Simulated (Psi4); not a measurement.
# KMLYP/STO-3G (density fitting) run of C16H21B (SMILES C=C(C)[C@]12C[C@](B3/C=C\C=C/[C@H](C)/C=C\3)(C1)C2)

Aim: the vertical electron affinity of C16H21B at KMLYP/STO-3G (density fitting), from 2 runs. 

Program for the calculation: Psi4 1.11.

2 further runs of the same task are left out: 1 that didn't finish, 1 set aside as unsound or not needed.

## (1) The system as given

C16H21B: 38 atoms, total charge 0, spin state singlet. SMILES: `C=C(C)[C@]12C[C@](B3/C=C\C=C/[C@H](C)/C=C\3)(C1)C2`. The coordinates come from a GFN2-xTB relaxation. This is one conformer, not always the lowest.

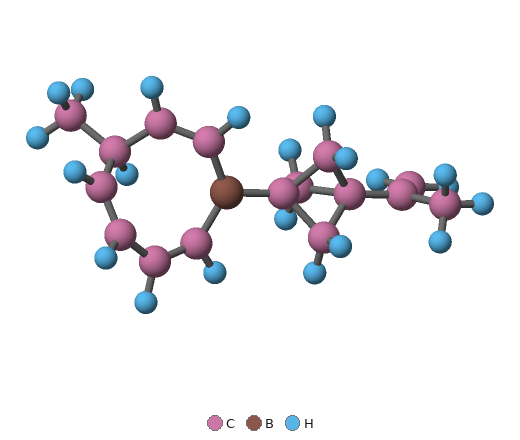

The structure, seen from a chosen angle (carbon pink, boron brown, hydrogen blue).

## (2) The charge distribution at KMLYP/STO-3G (density fitting)

Input file c16h21b.xyz:

```xyz
38
C16H21B
C     -4.711680     1.110210     1.119660
C     -4.180470     0.389820     0.143100
C     -4.995290    -0.249510    -0.940570
C     -2.719050     0.162210     0.050360
C     -1.630680     0.626130     1.029550
C     -0.860240    -0.137100    -0.089750
B      0.698870    -0.344350    -0.130220
C      1.245310    -1.484830     0.753850
C      2.401020    -2.184720     0.694590
C      3.594160    -1.921060    -0.066810
C      4.170890    -0.733200    -0.278750
C      3.630040     0.569390     0.217500
C      4.729670     1.578290     0.526610
C      2.759740     0.988800    -0.930020
C      1.497920     0.574320    -1.079440
C     -1.991250    -1.195880     0.006480
C     -1.779530     0.610900    -1.087770
H     -4.102390     1.557220     1.886520
H     -5.773080     1.280820     1.189730
H     -4.672850     0.115380    -1.915180
H     -4.853520    -1.329820    -0.925940
H     -6.052490    -0.031260    -0.814410
H     -1.445360     1.696720     1.093350
H     -1.628950     0.170760     2.018030
H      0.515210    -1.912810     1.437540
H      2.463750    -3.109960     1.264280
H      4.112270    -2.807350    -0.416610
H      5.087440    -0.679860    -0.851590
H      3.010890     0.393770     1.101200
H      5.346850     1.757990    -0.351910
H      5.368280     1.208960     1.326180
H      4.294420     2.524070     0.841760
H      3.238190     1.626750    -1.664690
H      0.965410     0.965110    -1.941130
H     -2.036670    -1.797320     0.912650
H     -2.145300    -1.814100    -0.876340
H     -1.627850     1.683810    -1.192120
H     -1.923730     0.141670    -2.059690
```

Input file job.py:

```python
import psi4

psi4.set_memory(3300000000)
psi4.set_num_threads(1)
psi4.core.set_output_file('psi4.out', False)

with open('c16h21b.xyz') as f:
    atoms = ''.join(f.readlines()[2:])
mol = psi4.geometry('0 1\n' + atoms + '')

psi4.set_options({
    'scf_type': 'disk_df',
})

E, wfn = psi4.energy("kmlyp/STO-3G", return_wfn=True)
psi4.oeprop(wfn, "WIBERG_LOWDIN_INDICES", "QUADRUPOLE", "DIPOLE", "MAYER_INDICES", title="KMLYP")
print('E =', round(E, 9))
```

Run with:

```sh
python job.py
```

psi4.out:

```text
[...]
  Running in c1 symmetry.
[...]
  Nuclear repulsion = 1113.297487100285707
[...]
  Multiplicity = 1
[...]
  Nalpha       = 61
  Nbeta        = 61
[...]
    Number of basis functions: 106
[...]
   @DF-RKS iter   1:  -638.05437947357723   -9.99596e+00   2.15439e-03 ADIIS/DIIS
[...]
   @DF-RKS iter   8:  -638.09570091151363   -1.17848e-07   9.11240e-07 DIIS
[...]
    Orbital Energies [Eh]
    ---------------------
    Doubly Occupied:
       1A    -10.459506     2A    -10.441571     3A    -10.441439
       4A    -10.438842     5A    -10.434638     6A    -10.434410
       7A    -10.428496     8A    -10.426291     9A    -10.423727
      10A    -10.419432    11A    -10.416203    12A    -10.413665
      13A    -10.404301    14A    -10.392357    15A    -10.386491
      16A    -10.379971    17A     -6.887566    18A     -1.028756
      19A     -0.953348    20A     -0.893220    21A     -0.891262
      22A     -0.840512    23A     -0.815098    24A     -0.778651
      25A     -0.751335    26A     -0.747192    27A     -0.728132
      28A     -0.716690    29A     -0.679789    30A     -0.635708
      31A     -0.607197    32A     -0.599233    33A     -0.587618
      34A     -0.545472    35A     -0.536318    36A     -0.514058
[...]
  @DF-RKS Final Energy:  -638.09570091151363
   => Energetics <=
    Nuclear Repulsion Energy =           1113.2974871002857071
    One-Electron Energy =               -3076.6813001184568748
    Two-Electron Energy =                1370.3758101565013021
    DFT Exchange-Correlation Energy =     -45.0876980498436453
    Empirical Dispersion Energy =           0.0000000000000000
    VV10 Nonlocal Energy =                  0.0000000000000000
    Total Energy =                       -638.0957009115135179
[...]
 Multipole Moments:
 ------------------------------------------------------------------------------------
     Multipole            Electronic (a.u.)      Nuclear  (a.u.)        Total (a.u.)
 ------------------------------------------------------------------------------------
 L = 1.  Multiply by 2.5417464519 to convert [e a0] to [Debye]
 Dipole X            :          4.7889685           -4.0598369            0.7291316
 Dipole Y            :         -3.4287698            3.3448350           -0.0839347
 Dipole Z            :         -0.3175153            0.2277919           -0.0897234
 Magnitude           :                                                    0.7394107
 L = 2.  Multiply by 1.3450342976 to convert [e a0^2] to [Debye ang]
 Quadrupole XX       :      -4684.0826594         4617.0396045          -67.0430550
 Quadrupole XY       :        192.5768334         -191.7353900            0.8414434
[...]
```

Standard output:

```text
E = -638.095700912
```

Run time: 20 s. Hardware: 1 thread of Intel Xeon 6975P-C (Granite Rapids), shared host; peak memory 2 GiB.

## (3) The doublet anion, same level

Input file job.in:

```
memory 3300 mb

molecule {
  -1 2
  C     -4.711680     1.110210     1.119660
  C     -4.180470     0.389820     0.143100
  C     -4.995290    -0.249510    -0.940570
  C     -2.719050     0.162210     0.050360
  C     -1.630680     0.626130     1.029550
  C     -0.860240    -0.137100    -0.089750
  B      0.698870    -0.344350    -0.130220
  C      1.245310    -1.484830     0.753850
  C      2.401020    -2.184720     0.694590
  C      3.594160    -1.921060    -0.066810
  C      4.170890    -0.733200    -0.278750
  C      3.630040     0.569390     0.217500
  C      4.729670     1.578290     0.526610
  C      2.759740     0.988800    -0.930020
  C      1.497920     0.574320    -1.079440
  C     -1.991250    -1.195880     0.006480
  C     -1.779530     0.610900    -1.087770
  H     -4.102390     1.557220     1.886520
  H     -5.773080     1.280820     1.189730
  H     -4.672850     0.115380    -1.915180
  H     -4.853520    -1.329820    -0.925940
  H     -6.052490    -0.031260    -0.814410
  H     -1.445360     1.696720     1.093350
  H     -1.628950     0.170760     2.018030
  H      0.515210    -1.912810     1.437540
  H      2.463750    -3.109960     1.264280
  H      4.112270    -2.807350    -0.416610
  H      5.087440    -0.679860    -0.851590
  H      3.010890     0.393770     1.101200
  H      5.346850     1.757990    -0.351910
  H      5.368280     1.208960     1.326180
  H      4.294420     2.524070     0.841760
  H      3.238190     1.626750    -1.664690
  H      0.965410     0.965110    -1.941130
  H     -2.036670    -1.797320     0.912650
  H     -2.145300    -1.814100    -0.876340
  H     -1.627850     1.683810    -1.192120
  H     -1.923730     0.141670    -2.059690
}

set {
  basis STO-3G
  reference uks
  scf_type disk_df
}

e, wfn = energy("kmlyp", return_wfn=True)
oeprop(wfn, "WIBERG_LOWDIN_INDICES", "QUADRUPOLE", "DIPOLE", "MAYER_INDICES")
print_variables()
```

Run with:

```sh
psi4 -n 1 job.in job.out
```

job.out:

```text
[...]
  Running in c1 symmetry.
[...]
  Nuclear repulsion = 1113.297487100285707
[...]
  Multiplicity = 2
[...]
  Nalpha       = 62
  Nbeta        = 61
[...]
    Number of basis functions: 106
[...]
   @DF-UKS iter   1:  -637.93747064606782   -9.87905e+00   2.49643e-03 DIIS/ADIIS
[...]
   @DF-UKS iter  13:  -638.00372146281529   -1.95382e-07   8.94900e-07 DIIS
[...]
   @S^2 Observed:                8.620054117E-01
[...]
    Orbital Energies [Eh]
    ---------------------
    Alpha Occupied:
       1A    -10.338093     2A    -10.323522     3A    -10.307875
       4A    -10.292661     5A    -10.291955     6A    -10.274160
       7A    -10.273778     8A    -10.272049     9A    -10.268281
      10A    -10.236650    11A    -10.231278    12A    -10.230269
      13A    -10.199694    14A    -10.187546    15A    -10.164381
      16A    -10.152649    17A     -6.586499    18A     -0.887166
      19A     -0.793513    20A     -0.768709    21A     -0.697648
      22A     -0.683889    23A     -0.650463    24A     -0.625818
      25A     -0.613598    26A     -0.610769    27A     -0.584049
      28A     -0.545882    29A     -0.497623    30A     -0.469917
      31A     -0.462820    32A     -0.443950    33A     -0.414914
      34A     -0.400377    35A     -0.390102    36A     -0.383554
[...]
  @DF-UKS Final Energy:  -638.00372146281529
   => Energetics <=
    Nuclear Repulsion Energy =           1113.2974871002857071
    One-Electron Energy =               -3096.3760793730380101
    Two-Electron Energy =                1390.4111788719733340
    DFT Exchange-Correlation Energy =     -45.3363080620362808
    Empirical Dispersion Energy =           0.0000000000000000
    VV10 Nonlocal Energy =                  0.0000000000000000
    Total Energy =                       -638.0037214628152924
[...]
 Multipole Moments:
 ------------------------------------------------------------------------------------
     Multipole            Electronic (a.u.)      Nuclear  (a.u.)        Total (a.u.)
 ------------------------------------------------------------------------------------
 L = 1.  Multiply by 2.5417464519 to convert [e a0] to [Debye]
 Dipole X            :          2.0987173           -4.0598369           -1.9611196
 Dipole Y            :         -2.7060751            3.3448350            0.6387599
 Dipole Z            :         -0.2584097            0.2277919           -0.0306178
 Magnitude           :                                                    2.0627510
 L = 2.  Multiply by 1.3450342976 to convert [e a0^2] to [Debye ang]
 Quadrupole XX       :      -4713.0851553         4617.0396045          -96.0455508
 Quadrupole XY       :        196.2716110         -191.7353900            4.5362210
[...]
```

Run time: 39 s. Hardware: 1 thread of Intel Xeon 6975P-C (Granite Rapids), shared host; peak memory 2 GiB.

## (4) Results

At KMLYP/STO-3G (density fitting):

```
                                         quantity          value
                    singlet C16H21B: total energy  -638.09570 Eh
                   singlet C16H21B: dipole moment         1.88 D
                     singlet C16H21B: HOMO energy       -6.53 eV
                     singlet C16H21B: LUMO energy        1.80 eV
                   singlet C16H21B: HOMO–LUMO gap        8.33 eV
                      doublet anion: total energy  -638.00372 Eh
doublet anion: HOMO energy (highest over α and β)        3.24 eV
 doublet anion: LUMO energy (lowest over α and β)        7.81 eV
                              doublet anion: ⟨S²⟩          0.862
vertical electron affinity (to the doublet anion)      -2.503 eV
```

What this shows: The anion lies 2.50 eV (58 kcal/mol) above the neutral: the electron isn't bound at this level, and such a value depends on the basis. Without diffuse functions anions come out too high. In a minimal basis such a difference can be off by several eV, whatever the method. ⟨S²⟩ (doublet anion) is 0.86 where a pure doublet has 0.75: the reference is spin-contaminated. The HOMO (doublet anion) lies at positive energy, 3.24 eV; only total energies tell whether the electron is bound.
